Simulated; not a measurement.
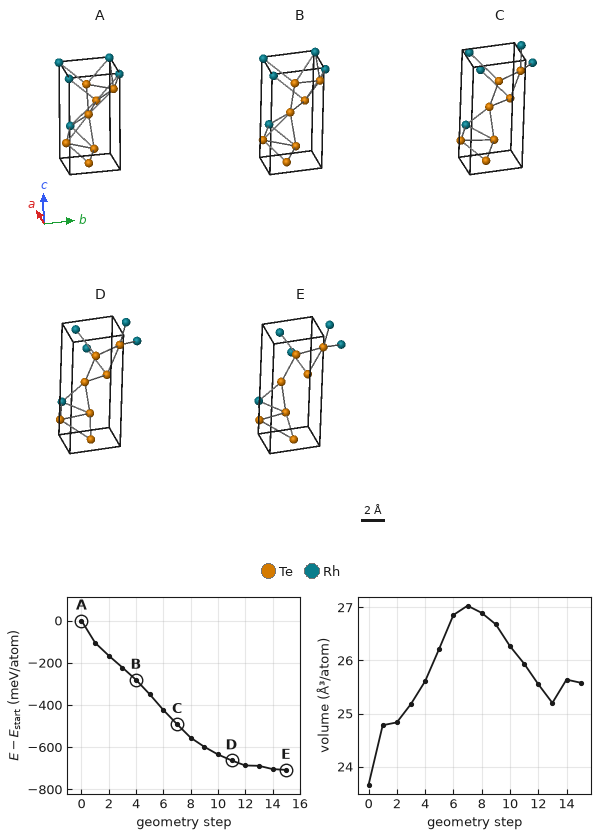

Frames of a relaxation of crystalline Te$_{3}$Rh (built on the Cu3Au (L1_2)_221 type) (coarse preliminary run), marked on the history of the run. The picture is a ball-and-stick view of the cell of the calculation, reduced to other axes, seen from a free direction. Lengths and directions refer to the drawn axes.

Theory: DFT PBE, scalar-relativistic, plane waves, PAW. Set-up: plane-wave cutoff 420 eV; k-point mesh 6 × 6 × 4; occupations gaussian; smearing width 0.1 eV; no spin polarisation; cell and atoms relaxed; force threshold 0.015 eV/Å; at most 120 steps.

Question: What happens along the run?

Answer: The run was cut off at its time limit before the relaxation converged, so the last structure is only a point on the way. The energy falls by 708 meV per atom in 15 geometry steps. The largest force component goes from 1.3 to 0.021 eV/Å. Pressure: 4.25 GPa at the start and −0.18 GPa at the end. The largest move relative to the cell is that of a Rh atom, 1.78 Å roughly along [−2 3 −1]. Largest moves by element: Rh 1.78 Å, Te 1.28 Å. Cell: a 4.529 → 4.566 Å (+0.8 %), b 4.614 → 4.557 Å (−1.2 %), c 9.068 → 10.110 Å (+11.5 %), α 88.3° → 81.3°, β 88.0° → 80.7°, γ 89.7° → 92.7°. Volume +8.1 %. Near-neighbour distances that change, for instance: Rh–Te 3.184 → 5.953 Å, Rh–Te 3.520 → 5.908 Å, Rh–Te 3.273 → 5.287 Å, Rh–Te 3.283 → 5.258 Å. Among the angles between lasting bonds that change: Te–Rh–Te 179.5° → 96.9°, Te–Rh–Te 174.5° → 97.5°, Te–Rh–Te 115.2° → 179.9°. The space group stays P1 (No. 1). From step 0 to 4: a Rh atom moves most (0.65 Å), volume +8.3 %, energy −281 meV per atom. From step 4 to 7: a Rh atom moves most (0.53 Å), volume +5.6 %, energy −210 meV per atom. From step 7 to 11: a Te atom moves most (0.73 Å), volume −4.0 %, energy −172 meV per atom. From step 11 to 15: Te and Rh atoms move most (0.43 Å), volume −1.4 %, energy −45.1 meV per atom.

```csv
step,"E − E(0), meV/atom","largest force component, eV/Å","pressure, GPa","volume, Å³/atom"
0,0.00,1.3288,4.25,23.657
1,-104.99,0.8338,-0.71,24.781
2,-165.93,0.6666,0.64,24.834
3,-222.26,0.6914,1.21,25.181
4,-280.69,0.6078,1.13,25.610
5,-349.04,0.7174,0.94,26.223
6,-423.47,1.0055,-0.17,26.857
7,-490.49,0.8951,-0.60,27.032
8,-554.69,0.5652,-0.41,26.897
9,-597.86,0.4454,-0.49,26.681
10,-634.18,0.2536,-0.13,26.271
11,-662.53,0.3093,-0.19,25.941
12,-686.40,0.3064,0.09,25.554
13,-688.00,0.8343,1.35,25.201
14,-703.43,0.2623,0.05,25.640
15,-707.60,0.0210,-0.18,25.581
```

The PBE cell relaxation behind this (8 atoms in its input) was stopped at its time limit after 15 min of wall time on one thread of Intel Xeon 6975P-C (Granite Rapids), with a peak memory of 1 GiB. Launch command: `dft run input.yaml --threads 1 --pin off --max-ram 2560MiB --backend cpu --events-out ev --progress --plain --runs-dir out`. The host was shared with other jobs. The program was a development build.
